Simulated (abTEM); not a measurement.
# Simulated microscope pictures of PbI₂ along [210]

PbI₂ in the trigonal space group P3̄m1, a = 4.691 Å and c = 7.480 Å. Multislice simulation (abTEM) with 200 keV electrons focused to a probe of 18 mrad half-angle, through 32 Å of crystal along [210], averaged over 2 snapshots of vibrating atoms. The potential is that of free atoms plus the change by bonding from a density by PBE in GPAW (a 450 eV cutoff and 5 × 5 × 3 k-points). The annular bright-field detector collects from 9 to 18 mrad. Columns that are equal by symmetry are averaged. Symbols in the lower left quarter mark the atom columns.

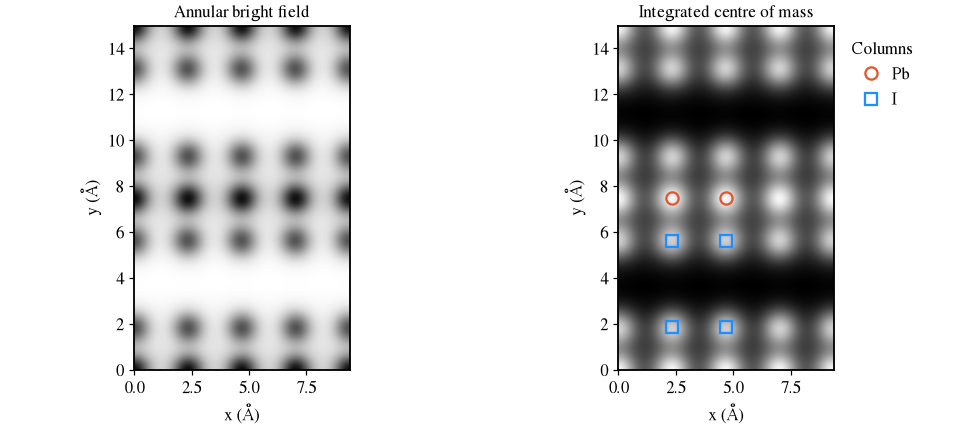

In the annular bright field atoms are dark: the Pb column lies about 33 % under the open gap and I about 24 %. The integrated centre-of-mass signal is built from the deflection of the beam and is bright on the atoms; here the Pb column is the brightest and I the faintest of the columns.

The run (abTEM, STEM image, PbI2) took 22 s on 1 thread of Intel Xeon at 2.80GHz (Skylake/Cascade Lake), shared host.
